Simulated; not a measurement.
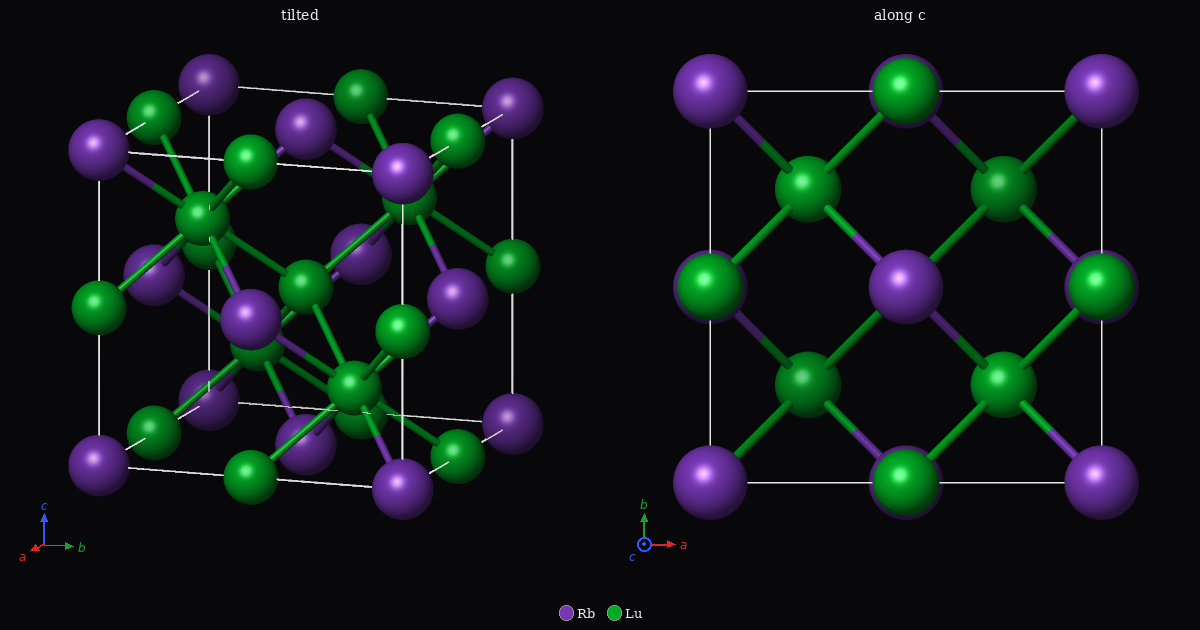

View slightly off an axis and along the c axis, drawn as a ball-and-stick model. The wireframe shows the conventional unit cell. Cell: a = 8.31 Å, b = 8.31 Å, c = 8.31 Å, α = 90.00°, β = 90.00°, γ = 90.00°.

It goes back to a structure type filled with these elements by a generator (whether the compound takes this form wasn't checked). Earlier steps of the study, as a rule a relaxation of our own, may have changed the cell and positions, so they can lie some per cent off the listed ones. It was run through an electronic-structure code as a DFT input.

Characterise what is shown.

The material is RbLu₂. The lattice is face-centred cubic and the space group F-43m (No. 216). Counting shared atoms by their share gives 4 Rb, 8 Lu, or 12 atoms. Counting atoms within bonding range gives coordination numbers of Rb 4 and Lu 4 to 8 (mean 6.0).

The calculation used an electronic-structure code, DFT PBE, scalar-relativistic, plane waves, PAW, with E_cut = 420 eV, k-points about 0.13 Å⁻¹ apart, Gaussian smearing of 0.1 eV, no spin polarisation.

Does it come out as a metal, or with a gap?

A metal: bands cross the Fermi level.

List the Bader charges.

Rb +0.41 e; Lu -0.29 to -0.12 e.

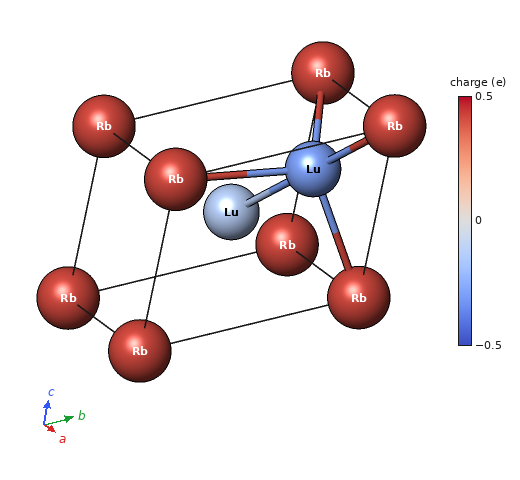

The atoms coloured by those charges. The run's cell of 3 atoms is drawn, so axes and origin can differ from the first picture.

Can this geometry be taken as optimised?

Yes. All forces vanish to within 0.01 eV/Å. The pressure is 0.0 GPa, close to zero.

Time and hardware: the PBE single point behind this (3 atoms in its input) took 3.4 min of wall time on one thread of Arm Neoverse N1, with a peak memory of 0.56 GiB. Launch command: `dft run input.yaml --threads 1 --pin off --max-ram 2560MiB --backend cpu --events-out ev --progress --plain --runs-dir out`. The host was shared, so the time is rough. The program was a development build.
